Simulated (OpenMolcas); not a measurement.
# Single-point calculation of AlCl3 (part 1 of 3)

System: AlCl3, SMILES Cl[Al](Cl)Cl.
Method: MC-PDFT (ftPBE)/6-311+G** (OpenMolcas 26.06).

A bond length was changed on purpose from its optimised value.

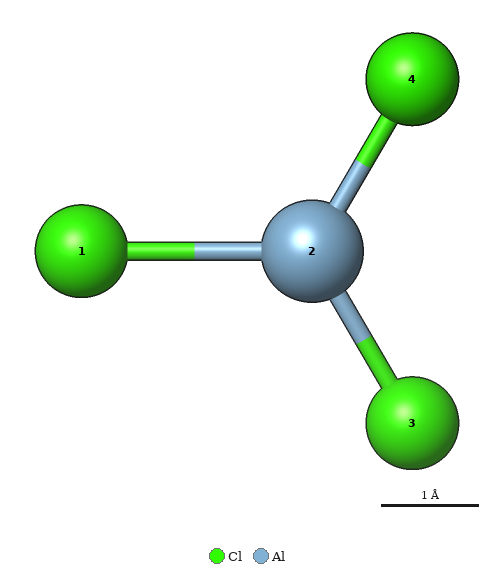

**Figure 1.** The structure (ball-and-stick view, seen on its broad side; atoms are numbered from 1 in the order of the input). Sticks mark near contacts.

Input
```
&GATEWAY
 BasLib=$CurrDir
 Coord
 4
 angstrom
 Cl      -1.305289      -0.124704       1.985115
 Al       0.000010       0.000000      -0.000020
 Cl       1.741960      -1.104030      -0.163630
 Cl      -0.606920       1.212480      -1.562570
 Basis=6-311pGss
 Group=NoSym
 RICD

&SEWARD

&RASSCF
 FileOrb=$CurrDir/step2.RasOrb
 Spin=1
 Nactel=4 0 0
 Inactive=30
 Ras2=4
 OrbListing=NoCore
 OrbAppear=Compact

&MCPDFT
 KSDFT=FT:PBE
```

Machine: 1 thread of Arm Neoverse N1, 98 GiB of memory available, shared host.

Launch command:
```bash
export MOLCAS_MEM=1860
pymolcas step8.inp > step8.log
```

Log
```
--- Start Module: gateway ---

                                              &GATEWAY

                       available to each process: 1.9 GB of memory, 1 thread

 Basis Set     1 Label: CL.6-311PGSS
 Basis set is read from library:.
 basistype.tbl is not found

 Basis Set     2 Label: AL.6-311PGSS
 Basis set is read from library:.
 basistype.tbl is not found

 Basis Set     3 Label: CL.6-311PGSS
 Basis set is read from library:.
 basistype.tbl is not found

++    Symmetry information:
      ---------------------

                    Character Table for C1

                             E
                    a        1  x, y, xy, Rz, z, xz, Ry, yz, Rx, I
--

++    Basis set information:
      ----------------------

      Basis set label: CL.6-311PGSS.........

      Electronic valence basis set:
      ------------------
      Associated Effective Charge  17.000000 au
      Associated Actual Charge     17.000000 au
      Nuclear Model: Point charge

      Shell  nPrim  nBasis  Cartesian Spherical Contaminant
         s      13       7        X
         p      10       6        X
         d       1       1                 X

      Basis set label: AL.6-311PGSS.........

      Electronic valence basis set:
      ------------------
      Associated Effective Charge  13.000000 au
      Associated Actual Charge     13.000000 au
      Nuclear Model: Point charge

      Shell  nPrim  nBasis  Cartesian Spherical Contaminant
         s      13       7        X
         p      10       6        X
         d       1       1                 X

      Basis set label: CL.6-311PGSS.........

      Electronic valence basis set:
      ------------------
      Associated Effective Charge  17.000000 au
      Associated Actual Charge     17.000000 au
      Nuclear Model: Point charge

      Shell  nPrim  nBasis  Cartesian Spherical Contaminant
         s      13       7        X
         p      10       6        X
         d       1       1                 X
--

++    Molecular structure info:
      -------------------------

                    ************************************************
                    **** Cartesian Coordinates / bohr, angstrom ****
                    ************************************************

     Center  Label                x              y              z                     x              y              z
        1      CL1             -2.466639      -0.235656       3.751324             -1.305289      -0.124704       1.985115
        2      AL2              0.000019       0.000000      -0.000038              0.000010       0.000000      -0.000020
        3      CL3              3.291827      -2.086314      -0.309216              1.741960      -1.104030      -0.163630
        4      CL4             -1.146913       2.291255      -2.952829             -0.606920       1.212480      -1.562570

                    ***************************************
                    *    InterNuclear Distances / bohr    *
                    ***************************************

               1 CL1           2 AL2           3 CL3           4 CL4
    1 CL1      0.000000
    2 AL2      4.495848        0.000000
    3 CL3      7.285111        3.909514        0.000000
    4 CL4      7.285096        3.909511        6.771574        0.000000

                    *******************************************
                    *    InterNuclear Distances / angstrom    *
                    *******************************************

               1 CL1           2 AL2           3 CL3           4 CL4
    1 CL1      0.000000
    2 AL2      2.379100        0.000000
    3 CL3      3.855115        2.068826        0.000000
    4 CL4      3.855107        2.068824        3.583363        0.000000
--

            Nuclear Potential Energy            284.23242186 au

--- Stop Module: gateway /rc=_RC_ALL_IS_WELL_ ---

--- Start Module: seward ---

                                              &SEWARD

                       available to each process: 1.9 GB of memory, 1 thread

               SEWARD will generate:
                  Multipole Moment integrals up to order  2
                  Kinetic Energy integrals
                  Nuclear Attraction integrals (point charge)
                  One-Electron Hamiltonian integrals
                  Velocity integrals
                  Orbital angular momentum around ( -0.0853  -0.0081   0.1297 )
                  Velocity quadrupole around ( -0.0853  -0.0081   0.1297 )
                  RI decomposed two-electron repulsion integrals stored Cholesky style
                   - acCD auxiliary basis
                   - CD Threshold:   1.00E-04

                   Integrals are discarded if absolute value <: 1.00E-14
                   Integral cutoff threshold is set to       <: 1.00E-16

            Nuclear Potential Energy            284.23242186 au

      Basis set specifications :
      Symmetry species         a
      Basis functions          120

--- Stop Module: seward /rc=_RC_ALL_IS_WELL_ ---
--- Module seward spent 2 seconds ---

--- Start Module: rasscf ---

                                              &RASSCF

                       available to each process: 1.9 GB of memory, 1 thread

      Header of the ONEINT file:
      --------------------------

      OrdInt status: non-squared

      Cartesian coordinates in angstrom:
      -----------------------------------------------------
      No.  Label        X            Y            Z
      -----------------------------------------------------
       1   CL1       -1.30528900  -0.12470400   1.98511500
       2   AL2        0.00001000   0.00000000  -0.00002000
       3   CL3        1.74196000  -1.10403000  -0.16363000
       4   CL4       -0.60692000   1.21248000  -1.56257000
      -----------------------------------------------------
      Nuclear repulsion energy =  284.23242186

++    Wave function specifications:
      -----------------------------

      Number of closed shell electrons          60
      Number of electrons in active shells       4
      Max number of holes in RAS1 space          0
      Max nr of electrons in RAS3 space          0
      Number of inactive orbitals               30
      Number of active orbitals                  4
      Number of secondary orbitals              86
      Spin quantum number                      0.0
      State symmetry                             1
--

++    Orbital specifications:
      -----------------------

      Symmetry species                           1
                                                 a
      Frozen orbitals                            0
      Inactive orbitals                         30
      Active orbitals                            4
      RAS1 orbitals                              0
      RAS2 orbitals                              4
      RAS3 orbitals                              0
      Secondary orbitals                        86
      Deleted orbitals                           0
      Number of basis functions                120
--

++    CI expansion specifications:
      ----------------------------

      Number of CSFs                            20
      Number of spin combinations               21
      Number of determinants                    36
      Number of root(s) required                 1
      Root chosen for geometry opt.              1
      CI root used                               1

      highest root included in the CI            1
      max. size of the explicit Hamiltonian     20
--

++    Optimization specifications:
      ----------------------------

      RASSCF algorithm: LK RI/DF
      Maximum number of macro iterations       200
      Maximum number of SX iterations          100
      Threshold for RASSCF energy            1.000E-08
      Threshold for max MO rotation          1.000E-01
      Threshold for max BLB element          1.000E-04
      Level shift parameter                  5.000E-01
      Make Quasi-Newton update
--

      The MO-coefficients are taken from the file:
      step2.RasOrb
      Title: RASSCF average (pseudo-natural) orbitals

      Total molecular charge    0.00

      ************************************************************************************************************************
      *                                            Wave function control section                                             *
      ************************************************************************************************************************

                                         RASSCF iterations: Energy and convergence statistics
                                         ----------------------------------------------------

          iter iter root      energy       change     param      element    value   shift minimum  type update hh:mm:ss
 Nr of preliminary CI iterations:   1
      Total energies have been shifted. Add                -1000.00 au
        1   1    5    1  -620.67682080    0.00E+00   1.56E-05   30  80 1  4.46E-06   0.01   0.00    SX    NO    0:00:01
        2   1    4    1  -620.67682080   -9.69E-11   1.46E-05   32  75 1 -2.15E-06   0.01   0.00    SX    NO    0:00:00
        3   1    4    1  -620.67682080   -2.51E-10   1.37E-05   31  71 1  1.04E-06   0.01   0.00    SX    NO    0:00:00
        4   1    3    1  -620.67682080   -7.37E-11   1.28E-05   32  75 1 -6.80E-07   0.01   0.00    SX    NO    0:00:00
      Convergence after  4 iterations
        5   1    3    1  -620.67682080   -6.82E-11   1.28E-05   32  75 1 -3.91E-07   0.01   0.00    SX    NO    0:00:00

      ************************************************************************************************************************
                                                      Wave function printout:
                       occupation of active orbitals, and spin coupling of open shells (u,d: Spin up or down)
      ************************************************************************************************************************

      Note: transformation to natural orbitals
      has been made, which may change the order of the CSFs.

      printout of CI-coefficients larger than  0.05 for root  1
      energy=   -1620.676821
      conf/sym  1111     Coeff  Weight
             1  2200  -0.99230 0.98465
             6  2020   0.07871 0.00620
            15  uudd   0.06909 0.00477

      Natural orbitals and occupation numbers for root  1
      sym 1:   1.989918   1.979262   0.019345   0.011474

      ************************************************************************************************************************
      *                                                    Final results                                                     *
      ************************************************************************************************************************

++    Final optimization conditions:
      ------------------------------

      Average CI energy                           -1620.67682080
      RASSCF energy for state  1                  -1620.67682080
      Super-CI energy                                -0.00000000
      RASSCF energy change                           -0.00000000
      Max change in MO coefficients               1.822E-05
      Max non-diagonal density matrix element     1.283E-05
      Maximum BLB matrix element                 -3.909E-07
      (orbital pair  32,  75 in symmetry   1)
      Norm of electronic gradient            1.509E-06
--

      Final state energy(ies):
      ------------------------

::    RASSCF root number  1 Total energy:  -1620.67682080

++    Molecular orbitals:
      -------------------

      Pseudonatural active orbitals and approximate occupation numbers

      MOLECULAR ORBITALS FOR SYMMETRY SPECIES 1: a

      INDEX  ENERGY  OCCUPATION COEFFICIENTS ...
          1 -104.8584    2.0000
                61 CL3    1s     ( 0.3890)  62 CL3    1s     ( 0.6185)  91 CL4    1s     (-0.1350)  92 CL4    1s     (-0.2147)

          2 -104.8584    2.0000
                61 CL3    1s     ( 0.1350)  62 CL3    1s     ( 0.2147)  91 CL4    1s     ( 0.3890)  92 CL4    1s     ( 0.6185)

          3 -104.8318    2.0000
                 1 CL1    1s     ( 0.4117)   2 CL1    1s     ( 0.6547)
          4  -58.6177    2.0000
                31 AL2    1s     ( 0.4193)  32 AL2    1s     ( 0.6455)
          5  -10.5859    2.0000
                62 CL3    1s     ( 0.2363)  63 CL3    1s     (-0.3650)  64 CL3    1s     (-0.4313)  92 CL4    1s     (-0.2325)
                93 CL4    1s     ( 0.3591)  94 CL4    1s     ( 0.4244)
          6  -10.5859    2.0000
                62 CL3    1s     (-0.2325)  63 CL3    1s     ( 0.3591)  64 CL3    1s     ( 0.4244)  92 CL4    1s     (-0.2363)
                93 CL4    1s     ( 0.3650)  94 CL4    1s     ( 0.4313)
          7  -10.5549    2.0000
                 1 CL1    1s     (-0.1221)   2 CL1    1s     (-0.3320)   3 CL1    1s     ( 0.5131)   4 CL1    1s     ( 0.6068)

          8   -8.0536    2.0000
                68 CL3    2px    ( 0.7777)  69 CL3    2px    ( 0.2068)  74 CL3    2py    (-0.4880)  75 CL3    2py    (-0.1297)
                98 CL4    2px    ( 0.2314) 104 CL4    2py    (-0.4749) 105 CL4    2py    (-0.1262) 110 CL4    2pz    ( 0.6204)
               111 CL4    2pz    ( 0.1649)
          9   -8.0536    2.0000
                68 CL3    2px    (-0.6875)  69 CL3    2px    (-0.1828)  74 CL3    2py    ( 0.4313)  75 CL3    2py    ( 0.1147)
                98 CL4    2px    ( 0.2618) 104 CL4    2py    (-0.5373) 105 CL4    2py    (-0.1428) 110 CL4    2pz    ( 0.7019)
               111 CL4    2pz    ( 0.1866)
         10   -8.0517    2.0000
                68 CL3    2px    (-0.5272)  69 CL3    2px    (-0.1401)  74 CL3    2py    (-0.7733)  75 CL3    2py    (-0.2055)
                80 CL3    2pz    (-0.3953)  81 CL3    2pz    (-0.1051)  98 CL4    2px    ( 0.3608) 104 CL4    2py    ( 0.5291)
               105 CL4    2py    ( 0.1406) 110 CL4    2pz    ( 0.2704)
         11   -8.0517    2.0000
                68 CL3    2px    ( 0.3607)  74 CL3    2py    ( 0.5291)  75 CL3    2py    ( 0.1406)  80 CL3    2pz    ( 0.2705)
                98 CL4    2px    ( 0.5273)  99 CL4    2px    ( 0.1402) 104 CL4    2py    ( 0.7733) 105 CL4    2py    ( 0.2055)
               110 CL4    2pz    ( 0.3952) 111 CL4    2pz    ( 0.1051)
         12   -8.0515    2.0000
                68 CL3    2px    (-0.1376)  74 CL3    2py    (-0.3748)  80 CL3    2pz    ( 0.9167)  81 CL3    2pz    ( 0.2437)
                98 CL4    2px    ( 0.5790)  99 CL4    2px    ( 0.1539) 104 CL4    2py    (-0.2044) 110 CL4    2pz    (-0.3725)

         13   -8.0515    2.0000
                74 CL3    2py    (-0.2692)  80 CL3    2pz    ( 0.6585)  81 CL3    2pz    ( 0.1750)  98 CL4    2px    (-0.8061)
                99 CL4    2px    (-0.2143) 104 CL4    2py    ( 0.2846) 110 CL4    2pz    ( 0.5186) 111 CL4    2pz    ( 0.1378)

         14   -8.0228    2.0000
                 8 CL1    2px    (-0.6764)   9 CL1    2px    (-0.1798)  20 CL1    2pz    ( 1.0291)  21 CL1    2pz    ( 0.2735)

         15   -8.0217    2.0000
                 8 CL1    2px    ( 0.8101)   9 CL1    2px    ( 0.2153)  14 CL1    2py    (-0.7914)  15 CL1    2py    (-0.2104)
                20 CL1    2pz    ( 0.4830)  21 CL1    2pz    ( 0.1284)
         16   -8.0199    2.0000
                 8 CL1    2px    ( 0.6377)   9 CL1    2px    ( 0.1694)  14 CL1    2py    ( 0.9447)  15 CL1    2py    ( 0.2510)
                20 CL1    2pz    ( 0.4783)  21 CL1    2pz    ( 0.1271)
         17   -5.0197    2.0000
                31 AL2    1s     (-0.1143)  32 AL2    1s     (-0.2988)  33 AL2    1s     ( 0.5658)  34 AL2    1s     ( 0.5525)

         18   -3.3368    2.0000
                38 AL2    2px    ( 0.2226)  39 AL2    2px    ( 0.3550)  44 AL2    2py    ( 0.3264)  45 AL2    2py    ( 0.5206)
                50 AL2    2pz    ( 0.1668)  51 AL2    2pz    ( 0.2661)
         19   -3.3359    2.0000
                38 AL2    2px    ( 0.2818)  39 AL2    2px    ( 0.4477)  44 AL2    2py    (-0.2780)  45 AL2    2py    (-0.4416)
                50 AL2    2pz    ( 0.1678)  51 AL2    2pz    ( 0.2666)
         20   -3.3343    2.0000
                38 AL2    2px    (-0.2359)  39 AL2    2px    (-0.3751)  50 AL2    2pz    ( 0.3588)  51 AL2    2pz    ( 0.5704)
```

Run time: the OpenMolcas run behind this (4 atoms in its input) took 11 s on one thread of Arm Neoverse N1. The machine was shared, so the time is rough.
